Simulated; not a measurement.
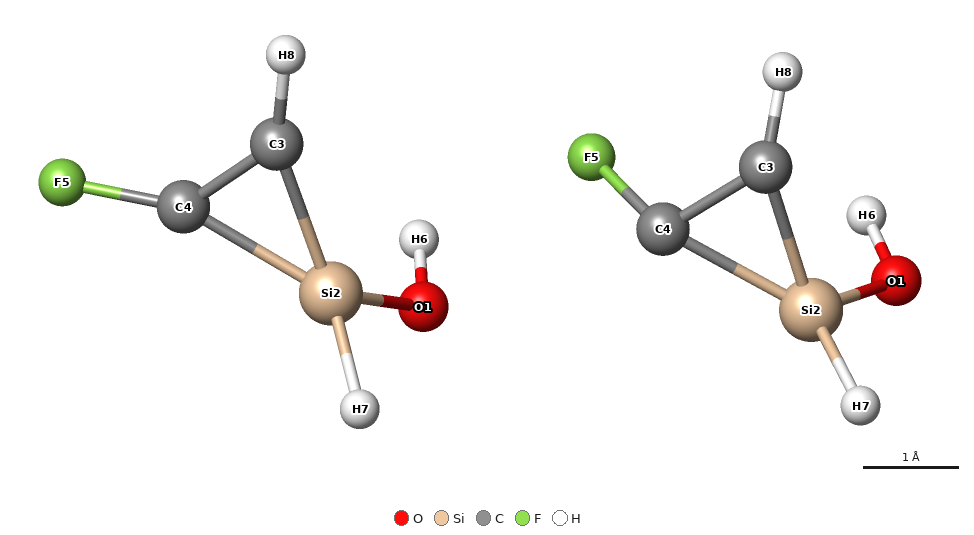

Two geometries of C₂H₃FOSi, drawn at one scale. One is the start of a relaxation, the other its converged end. A ball-and-stick model, seen from a free direction.

The calculation used RKS PBE0-D4/def2-SVP. Set-up: no spin polarisation; force threshold 0.015 eV/Å; at most 40 steps.

Which geometry has the lower energy?

Answer. The left one is the relaxed one. The run was meant to prepare an end point of a later path (torsion) calculation, from a guessed geometry; whether the relaxed structure still is that end point isn't judged here. The energy falls by 1.686 eV in 10 geometry steps. The largest force component goes from 3.6 to 0.0012 eV/Å. The largest move after the best rigid fit is that of F5, 0.67 Å. Largest moves by element: F 0.67 Å, H 0.49 Å, C 0.33 Å, O 0.33 Å, Si 0.19 Å. Some distances before and after: C3–H8 1.017 → 1.094 Å, O1–Si2 1.582 → 1.655 Å, C4–F5 1.367 → 1.318 Å, Si2–C3 1.782 → 1.823 Å. Among the angles between lasting bonds that change: Si2–C4–F5 130.2° → 157.4°, C3–C4–F5 114.9° → 133.5°, O1–Si2–C3 111.1° → 125.2°.

Cost: the PBE0-D4/def2-SVP relaxation behind this (8 atoms in its input) needed 43 s of wall time on one thread of Arm Neoverse V1, with a peak memory of 0.17 GiB. Command: `dft run input.yaml --threads 1 --pin off --max-ram 2048MiB --backend cpu --events-out ev --progress --plain --runs-dir out`. The host was shared, and the program was a development build.
